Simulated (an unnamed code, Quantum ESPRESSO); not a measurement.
# Ga2S2, 1 layer: the dipole at a withheld member of a series

Method. Quantum ESPRESSO 7.5, PBE, GBRV ultrasoft. Cell and atoms are relaxed without a field with a D3(BJ) correction and then held. Sawtooth field with dipole correction, 17 Å of vacuum in the starting cell, Fermi-Dirac smearing of 0.002 Ry; bands along a path at each field. The series steps the field along the normal.

```tsv
field along the normal	dipole (e Å)
0 V/Å	0.0000
0.05 V/Å	0.0195
0.1 V/Å	0.0390
0.3 V/Å	0.1170
0.4 V/Å	0.1561
```

To predict: What is the dipole at 0.2 V/Å?

**Fit.** The rows at 0.1 V/Å and 0.3 V/Å give a slope of (0.1170 − (0.0390))/(0.3 − (0.1)) = 0.39, so a straight line gives 0.0780 e Å. A parabola through these and the row at 0.05 V/Å gives 0.0780 e Å.

**The withheld run.** 0.0780 e Å. The line misses by 0.0000 and the parabola by 0.0000 e Å. Both misses are under 5 % of the step from the nearer row.

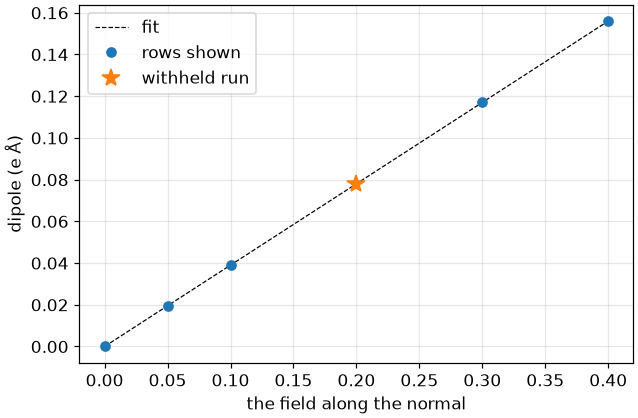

The rows shown, the fit and the withheld run.

Caveats: Ions are held; semilocal gaps are too small; in strong fields empty levels can belong to the vacuum; one stacking. Members without a usable value, or on the other side of zero field or charge, are not listed.

Wall times in the study that this comes from, which may hold more runs than are used here (PBE, GaS, 4 atoms), all on 4 MPI ranks of Arm Neoverse V1, shared host:

| program | run | k-mesh | cutoff | runs | wall time |
| --- | --- | --- | --- | --- | --- |
| Quantum ESPRESSO's pw.x | SCF | 12×12×1 | 40 Ry | 11 | 91 s to 2.1 min each |
| Quantum ESPRESSO's pp.x | post-processing | – | – | 11 | 1.1 s each |
| Quantum ESPRESSO's pw.x | bands at fixed density | – | 40 Ry | 11 | 35 to 37 s each |

Each time is that of one step. Some steps read the files of earlier runs, which need not all be listed here.

[Logs are printed without paths, hosts, clocks, repeated set-up lines and the standing remarks that a program may print on its own settings, such as how far it seeks lower states.]
